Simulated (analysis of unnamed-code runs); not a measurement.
# Cd_Ga in GaN: formation energy and charge states

Cd on a Ga site (Cd_Ga) in GaN (F4̄3m), in a supercell of 54 atoms. The total energies were computed with PBEsol in Quantum ESPRESSO. Formation energies are given with chemical potentials of the pure elements. For Ga that is the Ga-rich limit. Other conditions shift all charge states alike, by an amount that depends on the compounds of Cd too. The solid line is the lowest formation energy, dotted lines continue each charge state, and the slope is the charge.

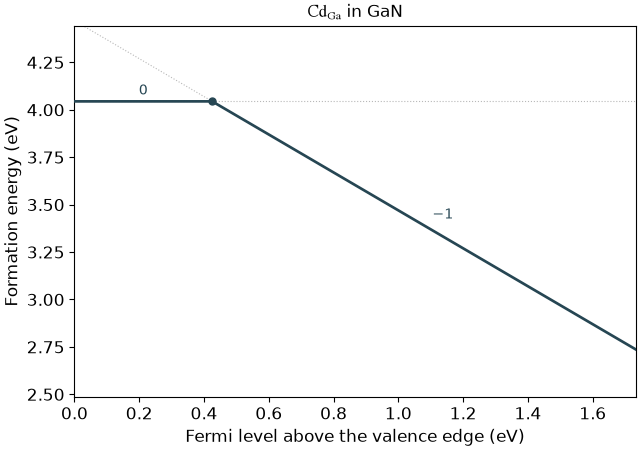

**Which charge state is the lowest with the Fermi level 1.0 eV above the valence edge, and what does the defect cost there?** −1, at 3.47 eV.

**Where is the level ε(0/−1)?** 0.43 eV above the valence edge, which is 1.31 eV below the conduction edge.

**Does it act as a donor or an acceptor when the Fermi level is in the middle of the gap?** As an acceptor: it is negatively charged.

Charge states from 0 to −1 were run. Charged states carry corrections for the periodic images and the potential's zero, of up to 0.17 eV. The gap of 1.73 eV is that of PBEsol, which is as a rule too small; with a hybrid functional levels can move by several tenths of an eV too. The chemical potential of Cd is that of the pure element; where a compound with the host's elements holds it more firmly, the true limit is lower, which raises all these energies alike and leaves the levels alone.

Wall times in the study that this comes from, which may hold more runs than are used here (Quantum ESPRESSO's pw.x and pp.x, CdGa26N27, 54 atoms), all on 4 MPI ranks of Arm Neoverse V1, shared host:

| run | level | charge | k-mesh | cutoff | wall time |
| --- | --- | --- | --- | --- | --- |
| relaxation of atoms and post-processing | PBEsol | -1 | – | 367.4 eV | 12 min |
| relaxation of atoms and post-processing | PBEsol, spin-polarised | 0 | – | 367.4 eV | 24 min |
| relaxation of atoms and post-processing | PBEsol | -1 | – | 544.2 eV | 5.8 min |
| SCF and post-processing | PBEsol | -1 | 2×2×2 | 544.2 eV | 9.7 min |
| relaxation of atoms and post-processing | PBEsol, spin-polarised | 0 | – | 544.2 eV | 37 min |
| SCF and post-processing | PBEsol, spin-polarised | 0 | 2×2×2 | 544.2 eV | 35 min |
